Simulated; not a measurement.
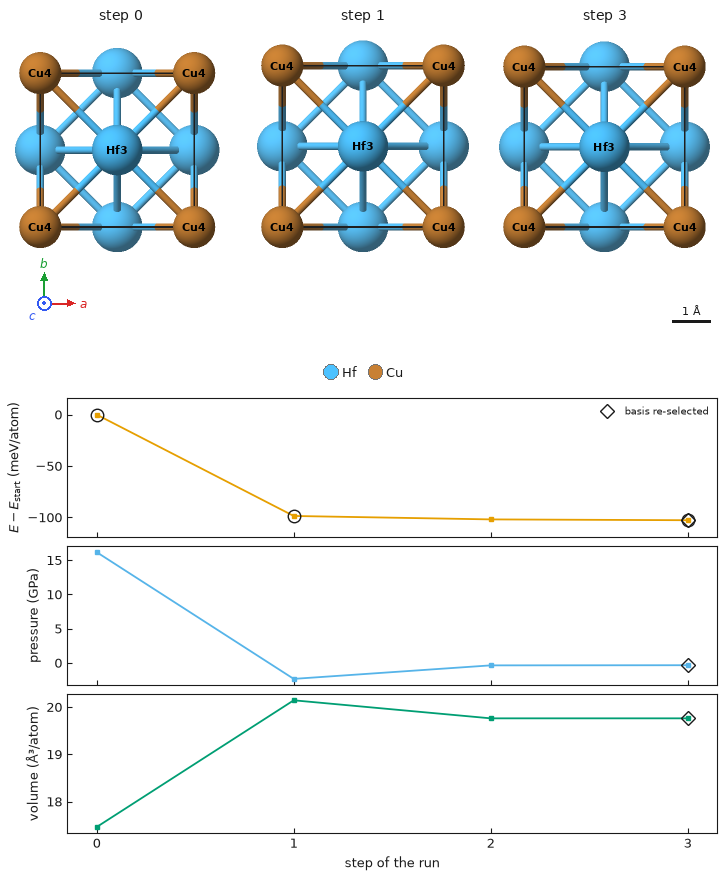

Frames of a relaxation of a crystal of Hf$_{3}$Cu (built on the Cu3Au (L1_2)_221 type) (coarse preliminary run), marked on the history of the run. Style: ball-and-stick. Shown: the cell of the calculation, along the c axis.

Case: Cu3Au (L1_2) type (Pm-3m, No. 221).

Level of theory: DFT PBE, scalar-relativistic, plane waves, PAW.

Input file:
```yaml
crystal:
  lattice:
    - [4.1183948993, 0.0, 0.0]
    - [0.0, 4.1183948993, 0.0]
    - [0.0, 0.0, 4.1183948993]
  atoms:
    - { symbol: Hf, position: [0.0, 0.5, 0.5] }
    - { symbol: Hf, position: [0.5, 0.0, 0.5] }
    - { symbol: Hf, position: [0.5, 0.5, 0.0] }
    - { symbol: Cu, position: [0.0, 0.0, 0.0] }
basis:
  ecutwfc: 420
kpoints:
  mp_grid: { grid: [4, 4, 4] }
hamiltonian:
  xc: pbe
scf:
  occupations: { method: gaussian, width: 0.1 }
  lower_state_search: "off"
output:
  forces: true
  stress: true
  eigenvalues: true
relax:
  adjacent_minimum: "off"
  f_tol: 0.04
  max_steps: 70
  cell: { stress_tol: 0.4 }
```

Launched with:
```bash
dft run input.yaml --threads 1 --pin off --max-ram 2560MiB --backend cpu --events-out ev --progress --plain --runs-dir out
```

What happens along the run?

The atoms keep their places relative to the cell (all moves are under 0.005 Å). Cell: a = b = c 4.118 → 4.292 Å (+4.2 %). Volume +13.2 %. Among the contacts that change: Hf1–Cu4 2.912 → 3.035 Å, Hf1–Hf2 2.912 → 3.035 Å. The space group stays Pm-3m (No. 221). After 2 accepted moves (3 points after the start) the energy has fallen by 103 meV per atom. All forces vanish by symmetry, so only the cell relaxes. The pressure goes from 16.18 to −0.33 GPa. The SCF was repeated once at an unchanged geometry on a basis and grid sized afresh for the cell, which shifted the energy by 0.8 meV per atom at most. Energy changes below include the shifts from bases selected anew. From step 0 to 1: volume +15.3 %, energy −98.6 meV per atom. From step 1 to 3: volume −1.9 %, energy −4.1 meV per atom.

Limits of the set-up: the k-point mesh may be coarse for a cell with partly filled bands.

The PBE cell relaxation behind this (4 atoms in its input) took 14 s on one thread of Arm Neoverse V2, with a peak memory of 0.37 GiB. The host was shared with other jobs. The program was a development build.
